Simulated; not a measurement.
```cif
data_structure
_symmetry_space_group_name_H-M 'P 1'
_symmetry_Int_Tables_number 1
_cell_length_a 4.3084
_cell_length_b 7.4739
_cell_length_c 10.9856
_cell_angle_alpha 90.024
_cell_angle_beta 90.019
_cell_angle_gamma 90.106
_cell_volume 353.75
loop_
_atom_site_label
_atom_site_type_symbol
_atom_site_fract_x
_atom_site_fract_y
_atom_site_fract_z
_atom_site_occupancy
K1 K 0.75113 0.41651 0.81582 1
K2 K 0.25105 0.58281 0.18421 1
Li1 Li 0.75240 0.74976 0.49990 1
Br1 Br 0.75051 0.41597 0.36995 1
Br2 Br 0.25151 0.58337 0.63011 1
Br3 Br 0.75190 0.74966 0.00002 1
K3 K 0.25260 0.91662 0.81581 1
K4 K 0.75035 0.08266 0.18430 1
Li2 Li 0.24760 0.25024 0.50010 1
Br4 Br 0.25006 0.91584 0.36997 1
Br5 Br 0.75281 0.08343 0.63006 1
Br6 Br 0.25083 0.24965 0.00007 1
```

Space group P1; a cell that goes back to a database of computed crystals (as listed there, or changed since), not necessarily the ambient phase; started from the K2NaCl3-164 prototype, which need not be the ambient phase; changed on purpose from its base cell (shaken).

The calculation used DFT, PBEsol, plane waves, PAW.

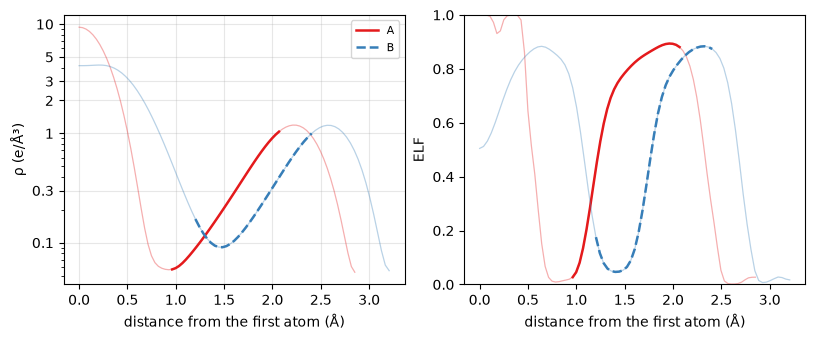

K2LiBr3. Valence charge density (pseudo) and electron localisation function along straight lines between neighbouring atoms. Thin, pale parts lie inside the atomic spheres.

The density is the valence pseudo-density of a PAW calculation; it isn't the true density close to the nuclei.

### Which curve belongs to which contact (K–Br and Li–Br)? The first atom named is at distance zero.

Curve A: Li–Br (2.85 Å): ρ at the midpoint is about 0.17 e/Å³; the ELF is about 0.75 at the midpoint (a largely ionic contact). Curve B: K–Br (3.21 Å): ρ is about 0.1 e/Å³ halfway; the ELF is about 0.15 at the midpoint; a closed-shell, largely ionic contact.

Run time: the PBEsol relaxation behind this (12 atoms in its input) took 31 s of wall time on one NVIDIA H100 GPU, with 2 threads of AMD EPYC 7R13 (Zen 3). The host was shared with other jobs. The program was a development build.
